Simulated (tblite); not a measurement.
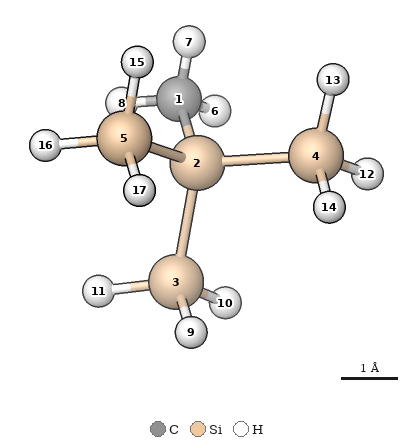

Fig. 1: The structure as given in the input (ball-and-stick view, seen at a tilt; atoms are numbered from 1 in the order of the input). Bond lengths as drawn: C–H 1.09 to 1.11 Å, C–Si 1.83 Å, H–Si 1.48 to 1.50 Å and Si–Si 2.26 to 2.28 Å.

Geometry relaxation, with input and output: CH$_{12}$Si$_{4}$

- system: CH$_{12}$Si$_{4}$, SMILES C[Si]([SiH3])([SiH3])[SiH3]
- method: GFN2-xTB geometry optimisation, gas phase (tblite 0.8.0)

It belongs to a series of runs on one base structure; here: constitutional isomer.

### Input file
```
{"job": {"kind": "relax", "xc": "GFN2-xTB", "basis": "xTB"}, "charge": 0, "multiplicity": 1}
C     -0.170000    -0.227800    -1.999600
Si    -0.021300    -0.015800    -0.190400
Si    -0.166300     2.155800     0.433200
Si    -1.637000    -1.146500     0.924600
Si     1.982000    -0.789700     0.576400
H     -1.147900     0.144100    -2.366000
H     -0.101600    -1.273000    -2.300100
H      0.608100     0.325900    -2.534700
H     -0.036900     2.298500     1.902300
H     -1.493800     2.708400     0.015500
H      0.891700     2.948900    -0.230300
H     -2.979000    -0.663500     0.524700
H     -1.558400    -2.600700     0.624700
H     -1.482300    -0.976000     2.396200
H      2.124500    -2.221100     0.246300
H      3.087300    -0.045800    -0.074900
H      2.094000    -0.609900     2.042000
```

The first line tells a small driver script what to run in tblite; the rest is the geometry in Å.

Machine: 1 CPU thread, shared host.

Command:
```bash
OMP_NUM_THREADS=1 python <driver script> task.json out
```

### The program's output
```
step      E/eV     max force
  0    -411.30774    2.172
  1    -411.42431    0.750
  2    -411.46878    0.329
  3    -411.48803    0.340
  4    -411.50773    0.363
  5    -411.54014    0.367
  6    -411.57476    0.451
  7    -411.60235    0.466
  8    -411.61722    0.273
  9    -411.62568    0.226
 10    -411.63277    0.203
 11    -411.63732    0.148
 12    -411.63909    0.121
 13    -411.63995    0.080
 14    -411.64082    0.089
 15    -411.64183    0.089
 16    -411.64272    0.059
 17    -411.64341    0.069
 18    -411.64409    0.065
 19    -411.64491    0.080
 20    -411.64577    0.083
 21    -411.64642    0.073
 22    -411.64689    0.052
 23    -411.64741    0.061
 24    -411.64826    0.086
 25    -411.64956    0.128
 26    -411.65105    0.135
 27    -411.65212    0.080
 28    -411.65269    0.050
 29    -411.65317    0.058
 30    -411.65397    0.102
 31    -411.65532    0.149
 32    -411.65706    0.153
 33    -411.65836    0.102
 34    -411.65897    0.048
 35    -411.65926    0.040
 36    -411.65944    0.037
 37    -411.65956    0.026
 38    -411.65962    0.017
 39    -411.65965    0.014
 40    -411.65967    0.011
 41    -411.65969    0.007
```

### Trajectory as extended XYZ (Å, eV, eV/Å), 13 of the 42 frames kept, from step=0 to step=41
```
17
Properties=species:S:1:pos:R:3:forces:R:3 step=0 energy=-411.30774
C    -0.1700   -0.2278   -1.9996   -0.5580   0.0450  -2.0990
Si   -0.0213   -0.0158   -0.1904    0.3240   0.0540   1.6270
Si   -0.1663    2.1558    0.4332   -0.3410   1.0860  -0.0230
Si   -1.6370   -1.1465    0.9246   -0.7800  -0.6570   0.4020
Si    1.9820   -0.7897    0.5764    0.7430  -0.2170   0.0250
H    -1.1479    0.1441   -2.3660    0.5320  -0.1810   0.0830
H    -0.1016   -1.2730   -2.3001    0.0310   0.0780  -0.0560
H     0.6081    0.3259   -2.5347   -0.1880  -0.1530  -0.0030
H    -0.0369    2.2985    1.9023   -0.0330   0.0620  -0.3680
H    -1.4938    2.7084    0.0155    0.4860   0.0020   0.2250
H     0.8917    2.9489   -0.2303   -0.2330   0.0400   0.2170
H    -2.9790   -0.6635    0.5247    0.1630  -0.2100   0.2040
H    -1.5584   -2.6007    0.6247   -0.1650   0.3100   0.1730
H    -1.4823   -0.9760    2.3962   -0.1270  -0.0880  -0.4470
H     2.1245   -2.2211    0.2463    0.1690   0.1780   0.1490
H     3.0873   -0.0458   -0.0749   -0.0800  -0.2550   0.2340
H     2.0940   -0.6099    2.0420    0.0570  -0.0940  -0.3420
17
Properties=species:S:1:pos:R:3:forces:R:3 step=3 energy=-411.48803
C    -0.1804   -0.2281   -2.0419    0.0640   0.0040   0.3340
Si   -0.0124   -0.0152   -0.1442   -0.0550   0.0080  -0.0510
Si   -0.1795    2.2029    0.4319    0.0630  -0.0420  -0.0420
Si   -1.6718   -1.1754    0.9410   -0.0080   0.0060  -0.0710
Si    2.0179   -0.8015    0.5777    0.0300  -0.0430  -0.0430
H    -1.1415    0.1424   -2.3749   -0.0410   0.0130  -0.1630
H    -0.1004   -1.2755   -2.3101   -0.0020  -0.0080  -0.1390
H     0.6049    0.3234   -2.5458   -0.0240  -0.0170  -0.1620
H    -0.0390    2.3058    1.8847   -0.0190   0.1630  -0.0310
H    -1.4760    2.7162    0.0261   -0.1350   0.2870   0.0230
H     0.8819    2.9578   -0.2198    0.0210   0.2680   0.0360
H    -2.9778   -0.6753    0.5362   -0.2270  -0.0950   0.0930
H    -1.5700   -2.5930    0.6343   -0.1650  -0.2210   0.0760
H    -1.4916   -0.9820    2.3778   -0.1310  -0.0760   0.0560
H     2.1376   -2.2166    0.2547    0.2190  -0.1390   0.0660
H     3.0911   -0.0579   -0.0639    0.2780  -0.0360   0.0260
H     2.1001   -0.6160    2.0262    0.1340  -0.0710  -0.0090
17
Properties=species:S:1:pos:R:3:forces:R:3 step=7 energy=-411.60235
C    -0.1786   -0.2283   -2.0278   -0.0890   0.0110  -0.4570
Si   -0.0146   -0.0147   -0.1116    0.0230  -0.0400  -0.3550
Si   -0.1855    2.2520    0.4083   -0.0400  -0.1260  -0.0760
Si   -1.7188   -1.2135    0.9357    0.1200   0.0720  -0.0950
Si    2.0708   -0.8273    0.5580   -0.1610   0.0710  -0.0830
H    -1.1323    0.1384   -2.4239    0.1160  -0.0630   0.2910
H    -0.1009   -1.2683   -2.3550   -0.0170   0.0850   0.2480
H     0.5855    0.3091   -2.5956    0.0120   0.0010   0.2920
H    -0.0477    2.3731    1.8580   -0.0030   0.0950   0.0740
H    -1.4881    2.8221    0.0497    0.0780   0.0870  -0.0060
H     0.8744    3.0617   -0.1942   -0.0590   0.0900  -0.0090
H    -3.0532   -0.7260    0.5834   -0.0530  -0.1030   0.0200
H    -1.6444   -2.6529    0.6738   -0.1140   0.0040   0.0260
H    -1.5499   -1.0171    2.3755   -0.0730  -0.0580   0.0650
H     2.2318   -2.2569    0.2875    0.1190   0.0080  -0.0090
H     3.1883   -0.0910   -0.0386    0.0500  -0.1040   0.0170
H     2.1561   -0.6483    2.0069    0.0910  -0.0290   0.0570
17
Properties=species:S:1:pos:R:3:forces:R:3 step=10 energy=-411.63277
C    -0.1809   -0.2283   -2.0477    0.0490  -0.0130   0.1220
Si   -0.0145   -0.0179   -0.1411    0.0030   0.0160   0.0240
Si   -0.1883    2.2513    0.3985    0.0120   0.0620   0.0500
Si   -1.7184   -1.2145    0.9265   -0.0330  -0.0120   0.0400
Si    2.0689   -0.8277    0.5479    0.0490  -0.0250   0.0420
H    -1.1313    0.1361   -2.4125   -0.1910   0.0690  -0.0010
H    -0.1023   -1.2667   -2.3445    0.0060  -0.1550   0.0160
H     0.5891    0.3110   -2.5844    0.1440   0.1020  -0.0090
H    -0.0503    2.3972    1.8558   -0.0130   0.0040  -0.0890
H    -1.4833    2.8550    0.0535    0.0980   0.0070  -0.0180
H     0.8649    3.0932   -0.1892   -0.1100  -0.0220   0.0050
H    -3.0739   -0.7489    0.5958    0.0740  -0.0900   0.0020
H    -1.6731   -2.6649    0.6850   -0.0620   0.1010   0.0040
H    -1.5705   -1.0313    2.3789   -0.0250  -0.0330  -0.0930
H     2.2650   -2.2630    0.2936    0.0420   0.1060  -0.0200
H     3.2144   -0.1099   -0.0313   -0.0530  -0.1010   0.0150
H     2.1774   -0.6586    2.0051    0.0100  -0.0130  -0.0900
17
Properties=species:S:1:pos:R:3:forces:R:3 step=14 energy=-411.64082
C    -0.1799   -0.2287   -2.0468   -0.0130   0.0060   0.0080
Si   -0.0138   -0.0163   -0.1393    0.0070   0.0040   0.0260
Si   -0.1883    2.2563    0.3980   -0.0110  -0.0080  -0.0130
Si   -1.7210   -1.2158    0.9252    0.0140   0.0100  -0.0140
Si    2.0725   -0.8304    0.5468   -0.0200   0.0090  -0.0130
H    -1.1400    0.1386   -2.4077    0.0750  -0.0230   0.0430
H    -0.1024   -1.2744   -2.3400   -0.0010   0.0650   0.0310
H     0.5976    0.3168   -2.5799   -0.0530  -0.0360   0.0540
H    -0.0525    2.4078    1.8480    0.0020   0.0010   0.0350
H    -1.4729    2.8713    0.0517    0.0070   0.0060  -0.0350
H     0.8507    3.1062   -0.1886   -0.0060   0.0120  -0.0410
H    -3.0775   -0.7680    0.5999   -0.0160  -0.0160  -0.0350
H    -1.6924   -2.6618    0.6890   -0.0170  -0.0030  -0.0270
H    -1.5813   -1.0405    2.3727    0.0040  -0.0030   0.0230
H     2.2846   -2.2572    0.2926    0.0160  -0.0140  -0.0400
H     3.2224   -0.1279   -0.0286    0.0090  -0.0160  -0.0340
H     2.1873   -0.6640    1.9971    0.0030   0.0060   0.0310
17
Properties=species:S:1:pos:R:3:forces:R:3 step=17 energy=-411.64341
C    -0.1795   -0.2280   -2.0347    0.0030   0.0000   0.0040
Si   -0.0130   -0.0134   -0.1292    0.0120  -0.0140  -0.0340
Si   -0.1881    2.2554    0.3986   -0.0110   0.0600   0.0040
Si   -1.7184   -1.2126    0.9231   -0.0510  -0.0380   0.0270
Si    2.0701   -0.8302    0.5468    0.0450  -0.0150   0.0050
H    -1.1358    0.1379   -2.3989   -0.0190   0.0150   0.0350
H    -0.1022   -1.2704   -2.3328    0.0070  -0.0140   0.0440
H     0.5952    0.3154   -2.5692    0.0190   0.0160   0.0310
H    -0.0531    2.4089    1.8498    0.0000   0.0100   0.0070
H    -1.4669    2.8752    0.0419   -0.0200  -0.0040  -0.0190
H     0.8422    3.1088   -0.1977    0.0200   0.0030  -0.0250
H    -3.0773   -0.7780    0.5922   -0.0220   0.0190  -0.0280
H    -1.7010   -2.6574    0.6831    0.0130  -0.0250  -0.0270
H    -1.5826   -1.0438    2.3724   -0.0030  -0.0010   0.0140
H     2.2918   -2.2537    0.2823   -0.0100  -0.0250  -0.0210
H     3.2224   -0.1382   -0.0356    0.0090   0.0170  -0.0270
H     2.1890   -0.6637    1.9979    0.0070  -0.0030   0.0110
17
Properties=species:S:1:pos:R:3:forces:R:3 step=20 energy=-411.64577
C    -0.1790   -0.2272   -2.0237    0.0120   0.0040   0.0270
Si   -0.0105   -0.0127   -0.1226   -0.0190   0.0120   0.0800
Si   -0.1895    2.2643    0.3989    0.0230  -0.0210  -0.0080
Si   -1.7249   -1.2164    0.9250   -0.0030   0.0020  -0.0140
Si    2.0761   -0.8331    0.5470    0.0210  -0.0170   0.0000
H    -1.1342    0.1395   -2.3848   -0.0580   0.0230   0.0030
H    -0.1008   -1.2687   -2.3187    0.0040  -0.0540   0.0130
H     0.5958    0.3164   -2.5544    0.0500   0.0360  -0.0150
H    -0.0538    2.4132    1.8524   -0.0060   0.0300  -0.0380
H    -1.4661    2.8797    0.0296   -0.0330   0.0000   0.0000
H     0.8386    3.1133   -0.2105    0.0140  -0.0060   0.0050
H    -3.0825   -0.7841    0.5805    0.0000   0.0210  -0.0010
H    -1.7074   -2.6596    0.6731    0.0190  -0.0220  -0.0090
H    -1.5855   -1.0476    2.3751   -0.0260  -0.0130  -0.0110
H     2.2979   -2.2559    0.2696   -0.0190   0.0000   0.0080
H     3.2257   -0.1446   -0.0468    0.0010   0.0220  -0.0030
H     2.1931   -0.6646    2.0002    0.0220  -0.0190  -0.0370
17
Properties=species:S:1:pos:R:3:forces:R:3 step=24 energy=-411.64826
C    -0.1771   -0.2249   -2.0088   -0.0050   0.0050   0.0160
Si   -0.0110   -0.0107   -0.1018    0.0200  -0.0190  -0.0670
Si   -0.1894    2.2708    0.3940   -0.0310   0.0110  -0.0220
Si   -1.7330   -1.2222    0.9231    0.0030  -0.0130  -0.0040
Si    2.0857   -0.8383    0.5435   -0.0320   0.0240  -0.0310
H    -1.1372    0.1431   -2.3681    0.0770  -0.0280   0.0270
H    -0.0992   -1.2712   -2.3006   -0.0050   0.0770   0.0220
H     0.6012    0.3210   -2.5402   -0.0600  -0.0420   0.0410
H    -0.0563    2.4285    1.8458   -0.0040   0.0430  -0.0160
H    -1.4700    2.8845    0.0194    0.0300  -0.0310   0.0160
H     0.8382    3.1182   -0.2206    0.0020  -0.0200   0.0110
H    -3.0885   -0.7859    0.5703    0.0210   0.0090   0.0070
H    -1.7106   -2.6662    0.6625    0.0140   0.0250   0.0030
H    -1.5978   -1.0563    2.3746   -0.0400  -0.0240  -0.0170
H     2.3012   -2.2603    0.2599   -0.0150  -0.0040   0.0070
H     3.2309   -0.1464   -0.0576   -0.0170   0.0080   0.0080
H     2.2059   -0.6716    1.9948    0.0420  -0.0210   0.0000
17
Properties=species:S:1:pos:R:3:forces:R:3 step=27 energy=-411.65212
C    -0.1733   -0.2195   -1.9742   -0.0040  -0.0140   0.0260
Si   -0.0100   -0.0091   -0.0723    0.0380  -0.0090  -0.0700
Si   -0.1917    2.2748    0.3815   -0.0080   0.0540   0.0430
Si   -1.7404   -1.2293    0.9156   -0.0140  -0.0110   0.0370
Si    2.0915   -0.8415    0.5320    0.0100   0.0010   0.0280
H    -1.1331    0.1460   -2.3290    0.0130   0.0060  -0.0300
H    -0.0970   -1.2652   -2.2596    0.0080   0.0100  -0.0330
H     0.6045    0.3249   -2.5040   -0.0320  -0.0200  -0.0040
H    -0.0617    2.4644    1.8286    0.0000   0.0380   0.0180
H    -1.4729    2.8798    0.0023    0.0070  -0.0180  -0.0120
H     0.8388    3.1147   -0.2377   -0.0030  -0.0210  -0.0110
H    -3.0890   -0.7828    0.5502    0.0180  -0.0060  -0.0040
H    -1.7073   -2.6701    0.6407    0.0010   0.0230  -0.0030
H    -1.6284   -1.0769    2.3692   -0.0370  -0.0280   0.0100
H     2.2958   -2.2649    0.2422   -0.0110   0.0170  -0.0090
H     3.2297   -0.1446   -0.0774   -0.0260  -0.0080  -0.0010
H     2.2374   -0.6885    1.9820    0.0430  -0.0150   0.0140
17
Properties=species:S:1:pos:R:3:forces:R:3 step=31 energy=-411.65532
C    -0.1737   -0.2201   -1.9550   -0.0070   0.0040  -0.1080
Si   -0.0023   -0.0073   -0.0615   -0.0620   0.0400   0.1290
Si   -0.1936    2.2870    0.3843    0.0190  -0.0800  -0.0100
Si   -1.7451   -1.2337    0.9180    0.0570   0.0480  -0.0290
Si    2.0980   -0.8441    0.5332   -0.0180   0.0040   0.0140
H    -1.1290    0.1492   -2.3159   -0.0370  -0.0090  -0.0020
H    -0.0940   -1.2624   -2.2474   -0.0150  -0.0450  -0.0170
H     0.6004    0.3231   -2.4871    0.0540   0.0320  -0.0300
H    -0.0653    2.5018    1.8257    0.0000   0.0340   0.0470
H    -1.4755    2.8750   -0.0115   -0.0150   0.0030  -0.0140
H     0.8393    3.1099   -0.2508    0.0060   0.0060  -0.0150
H    -3.0869   -0.7832    0.5382   -0.0070   0.0020  -0.0140
H    -1.7067   -2.6692    0.6274   -0.0010  -0.0130  -0.0080
H    -1.6611   -1.0995    2.3725   -0.0170  -0.0150   0.0500
H     2.2914   -2.2644    0.2299   -0.0020  -0.0160  -0.0160
H     3.2246   -0.1453   -0.0895    0.0150   0.0110  -0.0200
H     2.2726   -0.7047    1.9794    0.0290  -0.0040   0.0420
17
Properties=species:S:1:pos:R:3:forces:R:3 step=34 energy=-411.65897
C    -0.1731   -0.2196   -1.9300    0.0200   0.0240  -0.0170
Si    0.0014    0.0000   -0.0284   -0.0480  -0.0050   0.0000
Si   -0.1943    2.2964    0.3875   -0.0010  -0.0160  -0.0010
Si   -1.7464   -1.2352    0.9191   -0.0150  -0.0070   0.0220
Si    2.1059   -0.8474    0.5366   -0.0050   0.0090   0.0050
H    -1.1290    0.1538   -2.2896    0.0080  -0.0430   0.0090
H    -0.0913   -1.2635   -2.2237   -0.0330   0.0310   0.0090
H     0.6031    0.3261   -2.4594    0.0200   0.0050  -0.0200
H    -0.0716    2.5664    1.8231   -0.0060   0.0080  -0.0120
H    -1.4801    2.8626   -0.0368    0.0300  -0.0060   0.0090
H     0.8402    3.0979   -0.2752   -0.0160   0.0010   0.0040
H    -3.0804   -0.7811    0.5138    0.0040   0.0030  -0.0140
H    -1.7021   -2.6666    0.6019    0.0060   0.0110  -0.0030
H    -1.7159   -1.1382    2.3810    0.0090  -0.0030   0.0030
H     2.2797   -2.2640    0.2058    0.0030  -0.0180  -0.0110
H     3.2142   -0.1436   -0.1137    0.0160   0.0050  -0.0110
H     2.3329   -0.7317    1.9782    0.0090   0.0020   0.0270
17
Properties=species:S:1:pos:R:3:forces:R:3 step=38 energy=-411.65962
C    -0.1709   -0.2170   -1.9300   -0.0010   0.0010   0.0030
Si   -0.0027   -0.0006   -0.0271    0.0130  -0.0100   0.0020
Si   -0.1938    2.2947    0.3882    0.0050  -0.0080   0.0000
Si   -1.7484   -1.2358    0.9218   -0.0070   0.0000   0.0040
Si    2.1058   -0.8469    0.5381    0.0010  -0.0010   0.0040
H    -1.1290    0.1498   -2.2883   -0.0020   0.0080  -0.0060
H    -0.0945   -1.2610   -2.2220    0.0060  -0.0020   0.0040
H     0.6057    0.3270   -2.4612   -0.0030   0.0000  -0.0070
H    -0.0727    2.5713    1.8222   -0.0030   0.0030  -0.0020
H    -1.4773    2.8612   -0.0375    0.0010   0.0030   0.0020
H     0.8382    3.0969   -0.2762   -0.0030   0.0010   0.0010
H    -3.0797   -0.7805    0.5105   -0.0080   0.0040  -0.0070
H    -1.7010   -2.6652    0.6000    0.0030  -0.0050  -0.0020
H    -1.7179   -1.1408    2.3832    0.0050  -0.0010   0.0090
H     2.2790   -2.2646    0.2033   -0.0010   0.0140   0.0010
H     3.2145   -0.1435   -0.1160   -0.0080  -0.0070   0.0050
H     2.3376   -0.7330    1.9810    0.0020  -0.0010  -0.0100
17
Properties=species:S:1:pos:R:3:forces:R:3 step=41 energy=-411.65969
C    -0.1707   -0.2165   -1.9288   -0.0020  -0.0010  -0.0070
Si   -0.0018   -0.0016   -0.0258   -0.0040  -0.0010   0.0050
Si   -0.1934    2.2943    0.3884   -0.0010  -0.0060  -0.0020
Si   -1.7497   -1.2362    0.9226    0.0010   0.0020  -0.0010
Si    2.1062   -0.8470    0.5386   -0.0040   0.0020  -0.0010
H    -1.1289    0.1502   -2.2878    0.0020   0.0050   0.0020
H    -0.0942   -1.2607   -2.2205    0.0040  -0.0020   0.0030
H     0.6056    0.3270   -2.4612   -0.0030   0.0000   0.0000
H    -0.0734    2.5749    1.8215   -0.0010   0.0010   0.0000
H    -1.4769    2.8609   -0.0381    0.0020   0.0000   0.0010
H     0.8377    3.0966   -0.2770    0.0000   0.0020  -0.0010
H    -3.0802   -0.7799    0.5086   -0.0020   0.0010  -0.0020
H    -1.7003   -2.6653    0.5988    0.0010   0.0000   0.0010
H    -1.7198   -1.1428    2.3846    0.0020  -0.0010   0.0010
H     2.2785   -2.2635    0.2023    0.0010  -0.0030  -0.0020
H     3.2135   -0.1440   -0.1166    0.0020   0.0010   0.0000
H     2.3408   -0.7344    1.9804    0.0020   0.0010   0.0030
```

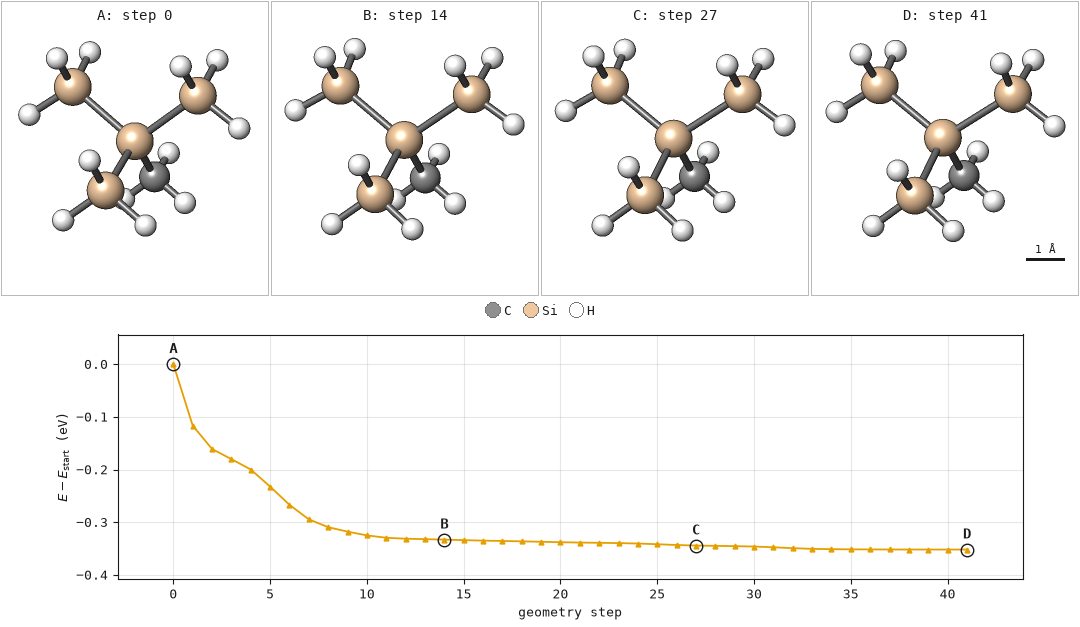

Fig. 2: Frames of the relaxation (ball-and-stick view, seen at a tilt) above the curves, on which the letters mark them (steps are counted from 0).

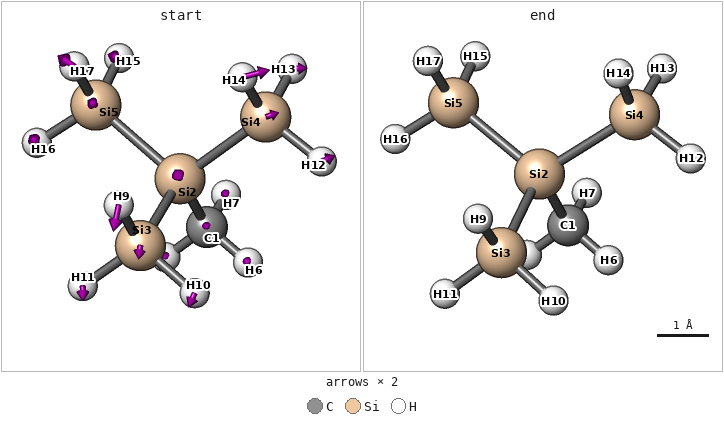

Fig. 3: Before (left) and after (right) the relaxation, at one scale (ball-and-stick view, seen at a tilt). The pink arrows give the displacements, magnified 2 times. Over 41 geometry steps the energy falls by 0.352 eV. Largest force component: 2.1 eV/Å at the start, 0.007 eV/Å at the end. The largest moves after the best rigid fit, 0.29 Å, are those of H9 and H14. Largest moves by element: H 0.29 Å, Si 0.17 Å, C 0.07 Å. Among the contacts that change: C1–Si2 1.828 → 1.923 Å, Si2–Si3 2.264 → 2.341 Å, Si2–Si4 2.265 → 2.341 Å, Si2–Si5 2.280 → 2.340 Å. Among the angles that change: C1–Si2–Si3 112.3° → 106.1°, Si3–Si2–Si4 107.3° → 112.6°, C1–Si2–Si5 111.4° → 106.1°. (Atoms are counted from 1 in the order of the input.)

### Summary

```tsv
quantity	value
outcome	converged
total energy	−411.6597 eV
wall time	1.1 s
peak memory	0.18 GiB
```

Hardware used: one thread of Intel Xeon at 2.5 GHz. The machine was shared with other jobs.
